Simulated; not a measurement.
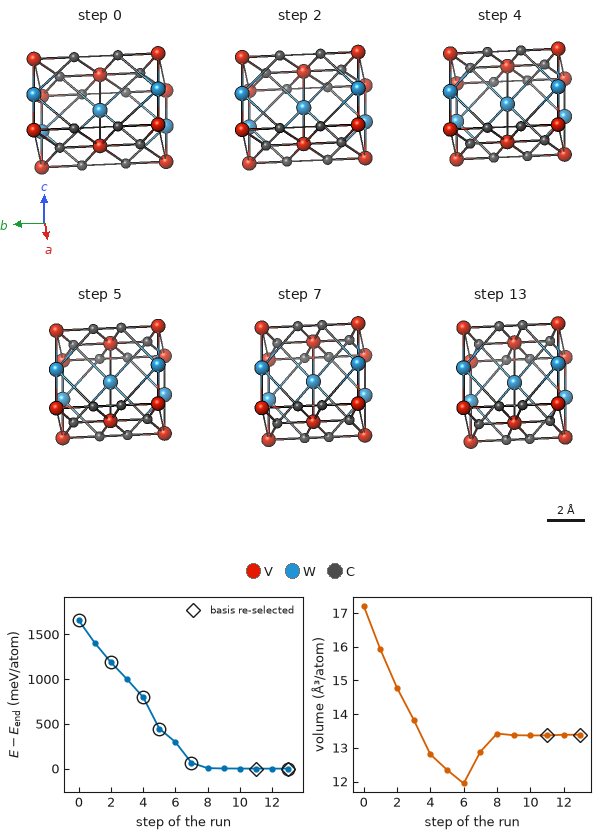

Frames of a relaxation of crystalline VWC2 (a generated structure, set up in Cmmm) (coarse preliminary run), marked on the history of the run. A ball-and-stick model of the conventional cell (2 times the calculation's cell), seen from a free direction. Lengths and directions refer to the drawn axes.

The calculation used an electronic-structure code, DFT PBE, scalar-relativistic, plane waves, PAW. Set-up: plane-wave cutoff 420 eV; k-point mesh 4 × 4 × 4; occupations gaussian; smearing width 0.1 eV; collinear spin; cell and atoms relaxed; force threshold 0.04 eV/Å; at most 70 steps.

Question: Describe the path.

Answer: Over 11 accepted moves (13 points after the start) the energy falls by 1656 meV per atom. The largest force component goes from 0.49 to 0.0045 eV/Å. Pressure: −15.49 GPa at the start and −0.03 GPa at the end. The SCF was repeated twice at an unchanged geometry on a basis and grid sized afresh for the cell, which shifted the energy by 0.9 meV per atom at most. The largest moves relative to the cell, 0.28 Å, are those of C atoms. W and V stay in place. The drawn cell changes as follows: a 4.494 → 4.084 Å (−9.1 %), b 6.912 → 5.259 Å (−23.9 %), c 4.435 → 4.987 Å (+12.4 %); the volume changes by −22.2 %. Some distances before and after: C–C 2.438 → 1.303 Å, C–V 2.556 → 2.143 Å, V–W 2.217 → 2.493 Å, C–V 2.237 → 1.978 Å. New bonds form: C–C (2.44 → 1.30 Å). Bond angles that change, for instance: V–C–V 123.1° → 144.6°, V–C–V 118.5° → 107.7°. The space group stays Cmmm (No. 65). The program noted that the starting moments weren't kept. The run may lie on a higher electronic state than the lowest, so the end point isn't shown to be the ground-state structure. From step 0 to 2: volume −14.2 %, energy −468 meV per atom. From step 2 to 4: C atoms move most (0.12 Å), volume −13.4 %, energy −390 meV per atom. From step 4 to 5: C atoms move most (0.10 Å), volume −3.6 %, energy −350 meV per atom. From step 5 to 7: C atoms move most (0.06 Å), volume +4.4 %, energy −383 meV per atom. From step 7 to 13: volume +3.9 %, energy −65.4 meV per atom.

```tsv
step	E − E(0), meV/atom	largest force component, eV/Å	pressure, GPa	volume, Å³/atom	note
0	0.00	0.4925	-15.49	17.219	
1	-252.97	0.1262	-14.34	15.924	
2	-468.43	0.2848	-11.25	14.782	
3	-657.07	1.2257	-7.00	13.836	
4	-858.58	2.4290	2.19	12.807	
5	-1208.09	4.8179	7.61	12.347	
6	-1358.86	6.2260	29.02	11.943	
7	-1590.92	1.3581	4.48	12.884	
8	-1650.75	1.0321	1.08	13.422	
9	-1654.78	0.1806	-0.22	13.374	
10	-1655.42	0.0065	-0.07	13.367	
11	-1656.31	0.0092	0.07	13.367	same geometry, new basis
12	-1656.32	0.0044	-0.03	13.388	
13	-1656.35	0.0045	-0.03	13.388	same geometry, new basis
```

Limits of the set-up: the k-point mesh is coarse for a cell with partly filled bands.

The PBE cell relaxation behind this (4 atoms in its input) took 1.8 min on one thread of Intel Xeon Platinum 8375C (Ice Lake), with a peak memory of 0.53 GiB. Command: `dft run input.yaml --threads 1 --pin off --max-ram 2560MiB --backend cpu --events-out ev --progress --plain --runs-dir out`. The host was shared, so the time is rough. The program was a development build.
